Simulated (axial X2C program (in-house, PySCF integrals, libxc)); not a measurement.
# Run report: SbS, relativistic diatomic calculation

- system: SbS, single determinant with Ω = 5/2 (not the lowest found). The distance is the PBE0 minimum at charge 0.
- method: expectation values, HF and Kohn-Sham, two-component X2C with atomic mean-field Coulomb and Gaunt terms, Sb dyall-cv3z, S dyall-av3z (cores contracted) (axial X2C program (in-house, PySCF integrals, libxc))

## Input file
```
{"zs": [51, 16], "q": 0, "bas": ["dyall-cv3z", "dyall-av3z"], "r0": 2.27, "levels": ["PBE0", "HF", "TPSSh", "PBE", "BHandHLYP"], "nst": 3}
```

The line is the task of a batch: nuclear charges, charge, bases, the levels to run, a first guess of the distance and further settings. This report covers the levels named above. The log is that of the reference distance.

Hardware: 1 thread of Arm Neoverse N1, 54 GiB of memory available, shared host.

Launched within a batch (the task file carries these settings):
```bash
python <driver script> task.json out
```

## The program's output
```
two-component X2C + atomic mean field  PBE0
basis functions 186  fitting functions 967  grid points 5082
iter        total energy     max residual
   1      -6873.260726153     2.75e+00
   2      -6876.776011970     4.11e-02
   3      -6876.776181544     5.19e-02
   4      -6876.815988412     3.97e-03
   5      -6876.816311183     2.15e-03
   6      -6876.816372423     3.56e-04
   7      -6876.816375779     1.13e-04
   8      -6876.816376168     3.12e-05
   9      -6876.816376194     1.06e-05
  10      -6876.816376196     2.34e-06
  11      -6876.816376196     4.71e-07
converged
one-electron -9833.88023046  Coulomb 2963.11563180  exact exchange -48.60888727  xc functional -148.81902370  nuclear repulsion 195.21184634  atomic mean-field constant -3.83571291
```

## Expectation values by level of theory

| quantity | PBE0 | HF | TPSSh | PBE | BHandHLYP |
| --- | --- | --- | --- | --- | --- |
| effective field for an electron dipole moment (GV/cm) | 0.161 | 2.40 | 0.211 | −0.283 | 0.0130 |
| field gradient at the first nucleus (a.u.) | 0.660 | 0.291 | 0.849 | 0.742 | 0.788 |
| field gradient at the second nucleus (a.u.) | −0.362 | −0.283 | −0.414 | −0.430 | −0.372 |
| A∥/gI, first nucleus (MHz) | −317 | −295 | −295 | −306 | −266 |
| A∥/gI, second nucleus (MHz) | 106 | 132 | 111 | 98.4 | 118 |

Each column comes from one determinant with 3 or more unpaired spinors, which can mix states, in a basis with contracted cores. The levels disagree widely: the effective field runs from −0.283 to 2.40 GV/cm and the field gradient at the first nucleus runs from 0.291 to 0.849 a.u. They may not all have settled in the same state, and these values aren't reliable properties of the molecule.

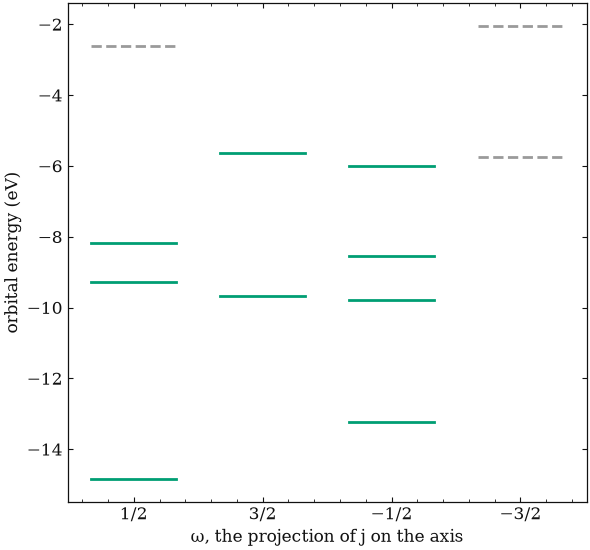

**Figure 1.** Orbital energies (PBE0) near the frontier at 2.21 Å, filled (solid) and empty (dashed). The highest filled spinor (3/2; 69 % Sb p, 14 % S p) lies at −5.63 eV, the lowest empty one (−3/2; 76 % S p, 18 % Sb p) at −5.74 eV.

## Results in brief

| quantity | value |
| --- | --- |
| outcome | converged; the levels of theory disagree widely |
| wall time | 6.9 s |
| peak memory | 0.37 GiB |
